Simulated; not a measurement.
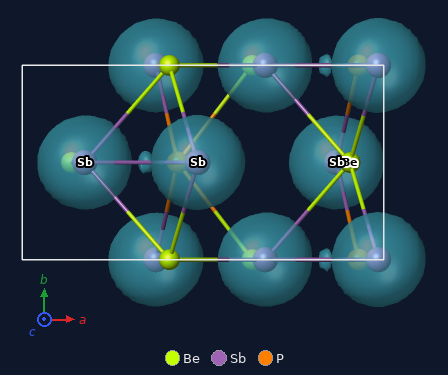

The picture shows: Be$_{2}$Sb$_{3}$P. Isosurface of the valence charge density (pseudo) at 0.8 e/Å³ (cyan), seen along the c axis. Sticks mark near contacts.

Space group Cm; a cell that goes back to a database of computed crystals (as listed there, or changed since), not necessarily the ambient phase; started from the Hg2I3Br-8 prototype, which need not be the ambient phase.

The calculation used DFT, r2SCAN+rVV10, plane waves, PAW.

Input file:

```
crystal:
  lattice:
    - [3.4838672028, -1.8191968716, -0.3644366578]
    - [3.4838672028, 1.8191968716, -0.3644366578]
    - [-1.6031314737, 0.0, 10.0961005276]
  atoms:
    - { symbol: Be, position: [0.5930496881, 0.5930496881, 0.3685749269] }
    - { symbol: Be, position: [0.3643538142, 0.3643538142, 0.7235215666] }
    - { symbol: Sb, position: [0.3275720708, 0.3275720708, 0.4745502426] }
    - { symbol: Sb, position: [0.6301603835, 0.6301603835, 0.982094911] }
    - { symbol: Sb, position: [1.0146555272, 1.0146555272, 0.1863401109] }
    - { symbol: P, position: [0.0702095163, 0.0702095163, 0.769637242] }
kpoints:
  mp_grid: { grid: [10, 10, 4] }
  band_path:
    path:
      - [0.0, 0.0, 0.0]
      - [-0.3222668501, 0.3222668501, 0.0]
      - [0.3222668501, 0.6777331499, 0.0]
      - [0.5, 0.5, 0.0]
      - [0.5, 0.5, -0.5]
      - [0.3094533177, 0.6905466823, -0.5]
      - [-0.3094533177, 0.3094533177, -0.5]
      - [0.0, 0.0, -0.5]
      - [0.0, 0.5, -0.5]
    npoints: 1
hamiltonian:
  xc: r2scan
  dispersion: rvv10
scf:
  occupations: { method: fermi_dirac, width: 0.03 }
  n_extra_bands: 5
output:
  forces: true
  stress: true
  eigenvalues: true
  write_density: true
  write_potential: true
  elf: true
  volumetric_format: npy
```

Command:

```sh
dft run input.yaml --threads 2 --pin off --max-ram 29491MiB --backend cpu --events-out ev --progress --plain --runs-dir out
```

Below, planes, directions and counts refer to the conventional cell (a = 7.01 Å, b = 3.64 Å, c = 10.22 Å, α = 90.00°, β = 104.99°, γ = 90.00°).

What does this surface tell about the bonding?

Answer. At this value the density breaks into separate islands; it holds about 55 % of the electrons treated as valence (semicore included). It bridges none of the near contacts. It is pinched off along the shortest Be–P (2.23 Å), Be–Sb (2.38 Å), Sb–P (2.78 Å) and Sb–Sb (2.95 Å) contacts. On the grid the lowest density along these lines, outside the cores, is 0.37 e/Å³ (Be–P, 2.23 Å), 0.37 e/Å³ (Be–Sb, 2.38 Å), 0.34 e/Å³ (Sb–P, 2.78 Å) and 0.32 e/Å³ (Sb–Sb, 2.95 Å).

Timing: the r2SCAN+rVV10 single point behind this (6 atoms in its input) took 67 s (wall time) on 2 threads of AMD EPYC 7R13 (Zen 3), with a peak memory of 1.1 GiB. The host was shared, and the program was a development build.
